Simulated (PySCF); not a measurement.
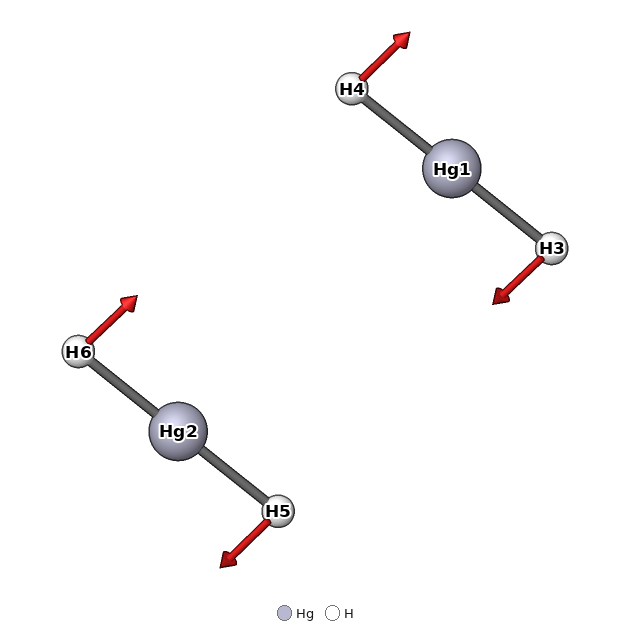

The arrows show one normal mode. Harmonic vibrations computed with RKS-based PBE0, Hg def2-TZVP with ECP60, H def2-TZVP; scalar-relativistic core potentials; density fitting (PySCF 2.14.0) at a stationary point of the same level. It is a saddle point of order 3.

Estimate its harmonic wavenumber.

71i cm⁻¹, infrared intensity 0.0 km/mol; it is mode 1 of 12 counted from the lowest.

The run warned: a mode under 25 cm-1 is near the numerical noise.

Cost: the PySCF run behind this (6 atoms in its input) took 48 s of wall time on 2 threads of Arm Neoverse V2. The host was shared, so the time is rough.
